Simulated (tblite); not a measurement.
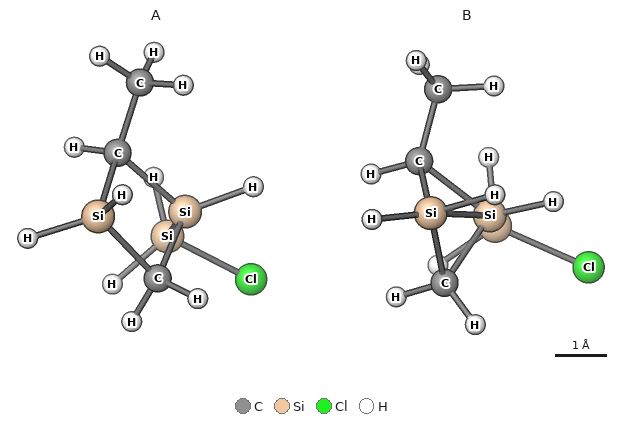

Two geometries of C$_{3}$H$_{11}$ClSi$_{3}$, drawn at one scale. One is the start of a relaxation, the other its converged end. The picture is a ball-and-stick view, seen from a free direction.

Method: tblite 0.8.0, GFN2-xTB geometry optimisation, gas phase. 

### Which one is relaxed?

Structure A is the relaxed one. An H atom moves most after the best rigid fit: 1.31 Å. By element the largest moves are H 1.31 Å, Cl 0.74 Å, C 0.52 Å, Si 0.47 Å. Among the contacts that change: Si–Si 2.493 → 2.777 Å, Si–Si 2.193 → 2.309 Å, Cl–Si 2.096 → 2.028 Å, C–Si 1.877 → 1.935 Å. Among the angles between lasting bonds that change: C–C–H 117.6° → 107.6°, H–C–H 115.9° → 106.4°, Si–C–Si 83.4° → 92.5°. Among other motions, torsion angles change about C–Si by about 35°, C–Si by about 35°, C–Si by about 30°. The energy falls by 26.5 kcal/mol in 121 geometry steps. The run took 2.3 s on 1 thread of Arm Neoverse N1, on a shared host.
